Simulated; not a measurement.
# Amorphous silicon: a cell of the computed structure

Amorphous silicon at 2.29 g/cm³. The cell comes from a melt at 2500 K, run with the modified Tersoff potential of Kumagai and co-workers (2007) and cooled to 300 K at 10 K/ps, then annealed at 800 K for 20 ps. After that the atoms were relaxed with PBE in the fixed cell. The density was set from the start. The frame is the periodic cell.

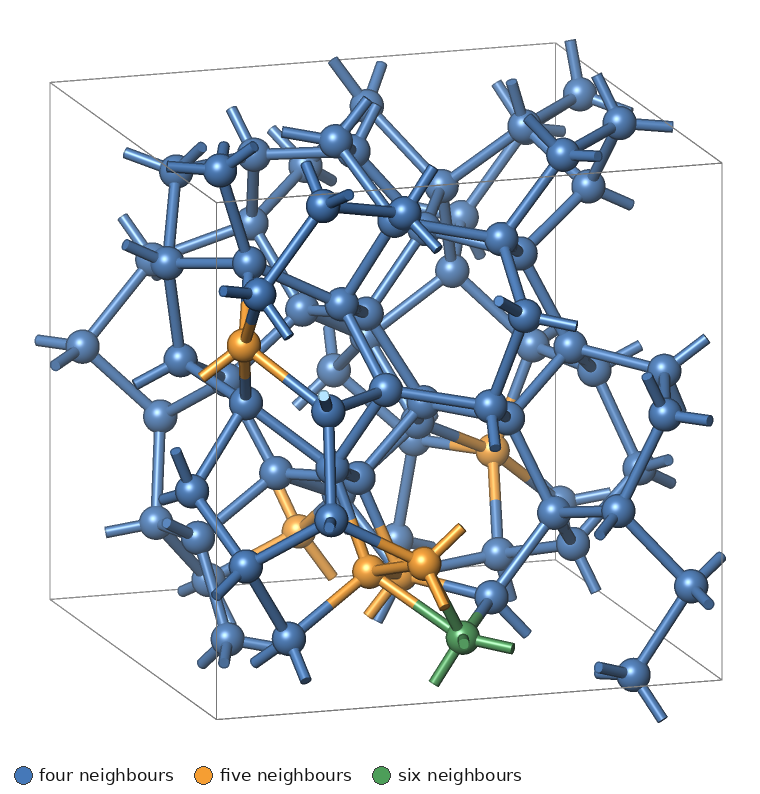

91 % of the atoms have four neighbours, 8 % five and 1 % six. Sticks that end in the air lead to the next copy of the cell.

Measured cost: 61 s on 4 threads of Arm Neoverse V1, shared host (relaxation of atoms, PBE, Si, 80 atoms, k-mesh 1×1×1, cutoff 420 eV).
